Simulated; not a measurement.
NaRu12: several calculations on one system

### Relaxation

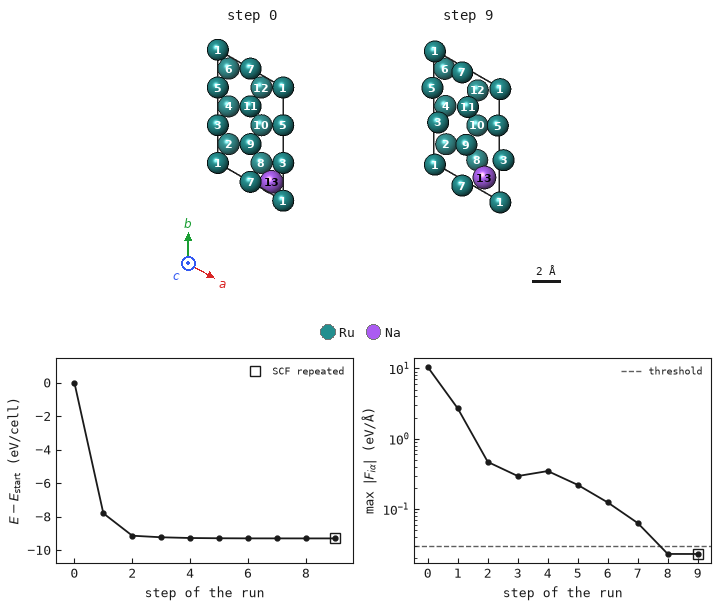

First and last geometry of a relaxation of a defect cell of composition NaRu₁₂, with the history of the run. Style: spheres-only. Shown: the cell of the calculation, along the c axis.

It is an interstitial Na in hcp Ru. The run was meant to prepare an end point of a later path (interstitial hop) calculation, from a guessed geometry; whether the relaxed structure still is that end point isn't judged here.

All numbers below come from an electronic-structure code, DFT PBE-D3(BJ), scalar-relativistic, plane waves, PAW.

Input file:
```yaml
crystal:
  lattice:
    - [5.4, 0.0, 0.0]
    - [-4.05, 7.014806, 0.0]
    - [0.0, 0.0, 4.2768]
  atoms:
    - { symbol: Ru, position: [0.0, 0.0, 0.0] }
    - { symbol: Ru, position: [0.1666667, 0.2222222, 0.5] }
    - { symbol: Ru, position: [0.0, 0.3333333, 0.0] }
    - { symbol: Ru, position: [0.1666667, 0.5555556, 0.5] }
    - { symbol: Ru, position: [0.0, 0.6666667, 0.0] }
    - { symbol: Ru, position: [0.1666667, 0.8888889, 0.5] }
    - { symbol: Ru, position: [0.5, 0.0, 0.0] }
    - { symbol: Ru, position: [0.6666667, 0.2222222, 0.5] }
    - { symbol: Ru, position: [0.5, 0.3333333, 0.0] }
    - { symbol: Ru, position: [0.6666667, 0.5555556, 0.5] }
    - { symbol: Ru, position: [0.5, 0.6666667, 0.0] }
    - { symbol: Ru, position: [0.6666667, 0.8888889, 0.5] }
    - { symbol: Na, position: [0.8207782, 0.10685, 0.76288] }
basis:
  ecutwfc: 420.0
kpoints:
  mp_grid: { grid: [4, 3, 4] }
hamiltonian:
  xc: pbe
  dispersion: d3bj
scf:
  occupations: { method: gaussian, width: 0.15 }
  lower_state_search: "off"
relax:
  f_tol: 0.03
  max_steps: 60
  adjacent_minimum: "off"
```

Run as
```bash
dft run input.yaml --threads 4 --pin off --max-ram 10240MiB --backend cpu --events-out ev --progress --plain --runs-dir out
```

What do the curves and the structures tell?

It converged. Ru7 moves most: 0.51 Å roughly along [−1 −1 1]. Largest moves by element: Ru 0.51 Å, Na 0.39 Å. The cell doesn't change. Near-neighbour distances that change, for instance: Ru7–Ru8 2.646 → 3.571 Å, Ru3–Ru7 2.700 → 3.472 Å, Ru3–Ru8 2.646 → 3.294 Å, Ru8–Na13 3.505 → 2.971 Å. Bond angles that change, for instance: Ru7–Na13–Ru8 91.0° → 115.8°, Ru3–Na13–Ru12 175.1° → 151.4°, Ru2–Na13–Ru7 179.3° → 156.0°. After 8 accepted moves (9 points after the start) the energy has fallen by 9.303 eV per cell of the calculation. The largest force component goes from 10 to 0.023 eV/Å. 1 step only repeated the SCF at the same geometry.

Limits of the set-up: the periodic images lie only 4.3 Å apart, so the values are limited by the cell's size.

### Relaxation

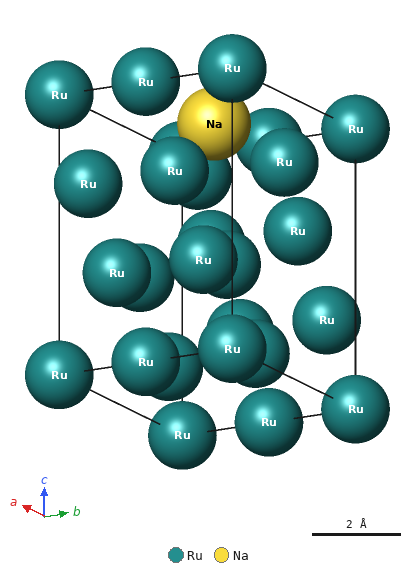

A defect cell of composition NaRu$_{12}$, before the relaxation. Style: spheres-only. Shown: the cell of the calculation, reduced to other axes, from a free direction. Lengths and directions refer to the drawn axes.

It is an interstitial Na in hcp Ru. The run was meant to prepare an end point of a later path (interstitial hop) calculation, from a guessed geometry; whether the relaxed structure still is that end point isn't judged here.

These are results of an electronic-structure code, DFT PBE-D3(BJ), scalar-relativistic, plane waves, PAW, not measurements.

Input file:
```yaml
crystal:
  lattice:
    - [5.4, 0.0, 0.0]
    - [-4.05, 7.014806, 0.0]
    - [0.0, 0.0, 4.2768]
  atoms:
    - { symbol: Ru, position: [0.0, 0.0, 0.0] }
    - { symbol: Ru, position: [0.16666666, 0.22222221, 0.5] }
    - { symbol: Ru, position: [-1.0e-08, 0.33333332, 0.0] }
    - { symbol: Ru, position: [0.16666665, 0.55555554, 0.5] }
    - { symbol: Ru, position: [-2.0e-08, 0.66666664, 0.0] }
    - { symbol: Ru, position: [0.16666664, 0.88888886, 0.5] }
    - { symbol: Ru, position: [0.5, 0.0, 0.0] }
    - { symbol: Ru, position: [0.66666666, 0.22222221, 0.5] }
    - { symbol: Ru, position: [0.49999999, 0.33333332, 0.0] }
    - { symbol: Ru, position: [0.66666665, 0.55555554, 0.5] }
    - { symbol: Ru, position: [0.49999998, 0.66666664, 0.0] }
    - { symbol: Ru, position: [0.66666664, 0.88888886, 0.5] }
    - { symbol: Na, position: [0.84524383, 0.12006479, 1.23794936] }
basis:
  ecutwfc: 420.0
kpoints:
  mp_grid: { grid: [4, 3, 4] }
hamiltonian:
  xc: pbe
  dispersion: d3bj
scf:
  occupations: { method: gaussian, width: 0.15 }
  lower_state_search: "off"
relax:
  f_tol: 0.03
  max_steps: 60
  adjacent_minimum: "off"
```

Launched with:
```bash
dft run input.yaml --threads 4 --pin off --max-ram 10240MiB --backend cpu --events-out ev --progress --plain --runs-dir out
```

Question: Predict the outcome.

Answer: Over 13 geometry steps the energy falls by 9.322 eV per cell of the calculation. The largest force component goes from 12 to 0.011 eV/Å. Ru7 moves most: 0.50 Å roughly along [1 0 1]. Largest moves by element: Ru 0.50 Å, Na 0.43 Å. The lattice vectors keep their values. Near-neighbour distances that change, for instance: Ru7–Ru8 2.646 → 3.570 Å, Ru3–Ru7 2.700 → 3.473 Å, Ru3–Ru8 2.646 → 3.293 Å, Ru8–Na13 3.518 → 2.970 Å. Bond angles that change, for instance: Ru7–Na13–Ru8 87.6° → 115.8°, Ru3–Na13–Ru12 178.2° → 151.5°, Ru1–Na13–Ru8 175.0° → 154.9°.

The structure at the end:

```
CELL_PARAMETERS angstrom
5.40000 0.00000 0.00000
-4.05000 7.01481 0.00000
0.00000 0.00000 4.27680
ATOMIC_POSITIONS crystal
Ru 0.01788 0.99141 0.97278
Ru 0.19047 0.22972 0.53372
Ru 0.06757 0.38092 0.96870
Ru 0.17971 0.56353 0.48265
Ru 0.98016 0.65768 0.00343
Ru 0.16749 0.88763 0.45809
Ru 0.43615 0.94572 0.92889
Ru 0.66532 0.24770 0.60072
Ru 0.49921 0.32763 0.05488
Ru 0.66753 0.55477 0.49913
Ru 0.52409 0.66941 0.00550
Ru 0.67412 0.86680 0.51023
Na 0.77555 0.13048 0.21924
```

The end point in the same view:

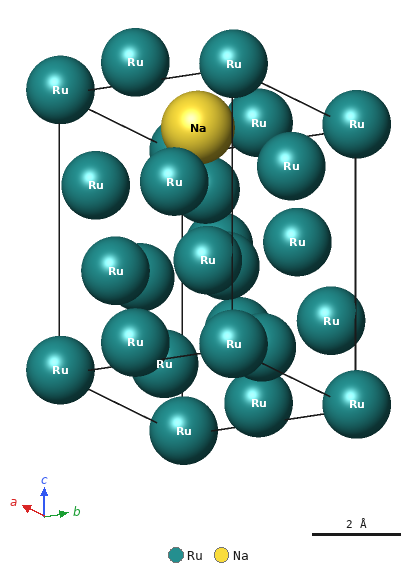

Limits of the set-up: the periodic images lie only 4.3 Å apart, so the values are limited by the cell's size.

### Path

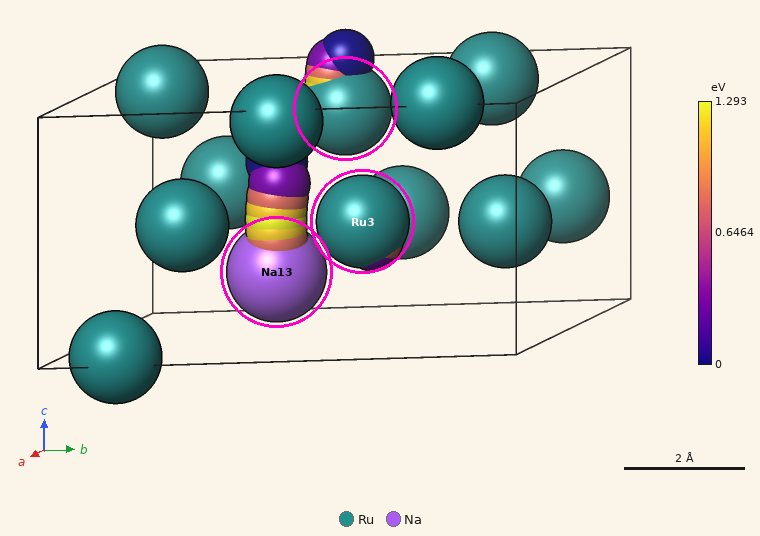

NEB run on Ru with an interstitial Na (13 atoms in the cell). Images are numbered from 0 (start) to 8 (end). The start is drawn whole; smaller spheres mark the moving atoms (Ru, Na) in the later images, joined by lines and coloured by the energy of the image relative to the start. Style: spheres-only. Shown: the simulation cell (origin moved), slightly off an axis. The atoms that move most are ringed.

Theory: DFT PBE-D3(BJ), scalar-relativistic, plane waves, PAW. Settings: plane-wave cutoff 420 eV; k-point mesh 4 × 3 × 4; Gaussian smearing 0.15 eV; 7 movable images; climbing image; force threshold 0.03 eV/Å; iteration limit 61; starting path by image-dependent pair potential.

Q: What moves, how far, and at what cost in energy?

A: The Na atom travels furthest, 1.88 Å from end to end, along +c, on a path that bends up to 0.18 Å away from the straight line. At the highest image its nearest neighbour (Ru) is 1.97 Å away, against 2.10 Å at the start, and the surrounding atoms stand up to 0.23 Å off the mean of their end positions. The two ends have the same energy, and the highest point, image 4, lies 1.29 eV above the start. The band converged in 8 iterations. The largest component of the band force went from 3.6 to 0.017 eV/Å. The climbing image converged on the top of the path. A check of its curvatures didn't confirm a first-order saddle.

Limits of the set-up: the periodic images lie only 4.3 Å apart, so the values are limited by the cell's size.

Wall-clock times with 13 atoms in the input: PBE-D3(BJ) relaxation (2 runs), 60 to 82 s each; PBE-D3(BJ) path search, 12 min. They ran on 4 threads of Intel Xeon Platinum 8488C (Sapphire Rapids). This isn't a like-for-like benchmark. The hosts were shared with other jobs. The program was a development build.
